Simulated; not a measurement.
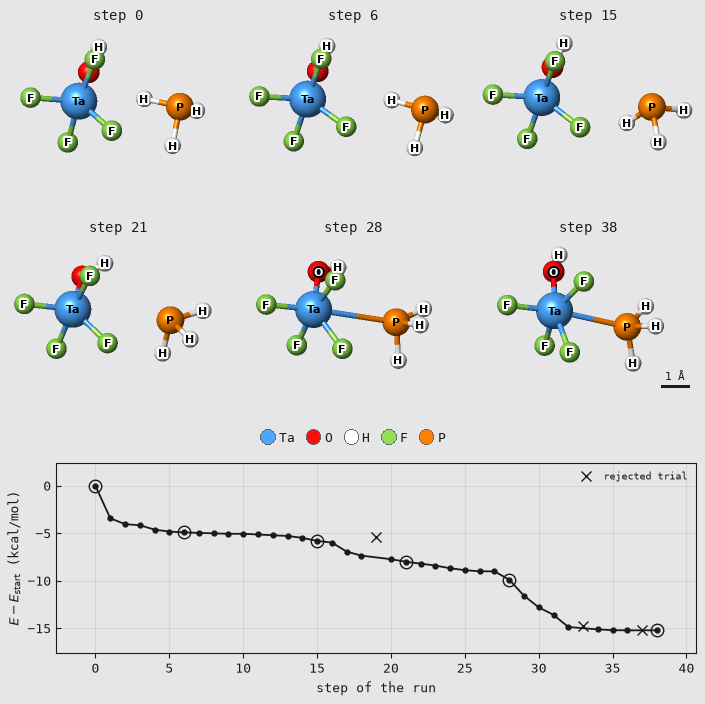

Frames of a relaxation of TaPH₄OF₄, marked on the history of the run. The picture is a ball-and-stick view, seen at a tilt.

The run was meant to prepare an end point of a later path (reaction) calculation, from a guessed geometry; whether the relaxed structure still is that end point isn't judged here.

These are results of RKS PBE0/def2-SVP, not measurements.

The input:
```yaml
crystal:
  periodic: [false, false, false]
  atoms:
    - { symbol: Ta, position_ang: [-0.003947, 0.232427, 0.035414] }
    - { symbol: O, position_ang: [1.953725, 0.311146, 0.11288] }
    - { symbol: H, position_ang: [2.420631, 0.551352, 0.926129] }
    - { symbol: F, position_ang: [-0.027162, 0.787527, 1.844465] }
    - { symbol: F, position_ang: [0.143261, -0.468428, -1.705682] }
    - { symbol: F, position_ang: [-0.82946, 1.792057, -0.536027] }
    - { symbol: F, position_ang: [-1.127019, -1.185517, 0.501482] }
    - { symbol: P, position_ang: [1.319091, -2.911102, 1.536641] }
    - { symbol: H, position_ang: [0.486439, -3.490287, 0.532206] }
    - { symbol: H, position_ang: [2.468276, -3.667555, 1.145759] }
    - { symbol: H, position_ang: [1.706465, -1.80832, 0.717532] }
basis:
  gaussian: { orbitals: def2-SVP }
hamiltonian:
  xc: pbe0
relax:
  f_tol: 0.03
  max_steps: 50
```

Launched with:
```bash
dft run input.yaml --threads 4 --pin off --max-ram 5120MiB --backend cpu --events-out ev --progress --plain --runs-dir out
```

**Describe the path.**

Over 35 accepted moves (38 points after the start) the energy falls by 15.2 kcal/mol. The largest force component goes from 1.7 to 0.018 eV/Å. The line search rejected the trial steps at points 19, 33, 37 of the run, counted from 0. The forces were under the threshold at step 36 (counted from 0), but the run went on from there. The largest move after the best rigid fit is that of H11, 2.00 Å. By element the largest moves are H 2.00 Å, P 0.87 Å, F 0.78 Å, O 0.56 Å, Ta 0.24 Å. Some distances before and after: Ta1–H11 2.749 → 3.675 Å, Ta1–P8 3.726 → 2.825 Å, Ta1–O2 1.961 → 1.878 Å, Ta1–F7 1.868 → 1.901 Å. New bonds form, among them: Ta1–P8 (3.73 → 2.83 Å). Bond angles that change, for instance: Ta1–O2–H3 121.6° → 164.7°, O2–Ta1–F7 128.4° → 162.8°, F6–Ta1–F7 116.6° → 97.0°. From step 0 to 6: H10 moves most (0.52 Å), energy −4.90 kcal/mol. From step 6 to 15: H11 moves most (0.95 Å), energy −0.90 kcal/mol. From step 15 to 21: H11 moves most (0.67 Å), energy −2.19 kcal/mol. From step 21 to 28: H atoms move most (0.52 Å), energy −1.89 kcal/mol. From step 28 to 38: H3 moves most (0.67 Å), energy −5.33 kcal/mol.

Limits of the set-up: the start holds two separate molecules, 2.2 Å apart at their closest, whose relative position is a soft coordinate and is computed without a dispersion correction.

Timing: the PBE0/def2-SVP relaxation behind this (11 atoms in its input) took 3.2 min (wall time) on 4 threads of Intel Xeon Platinum 8259CL (Skylake/Cascade Lake), with a peak memory of 0.44 GiB. The host was shared, so the time is rough. The program was a development build.
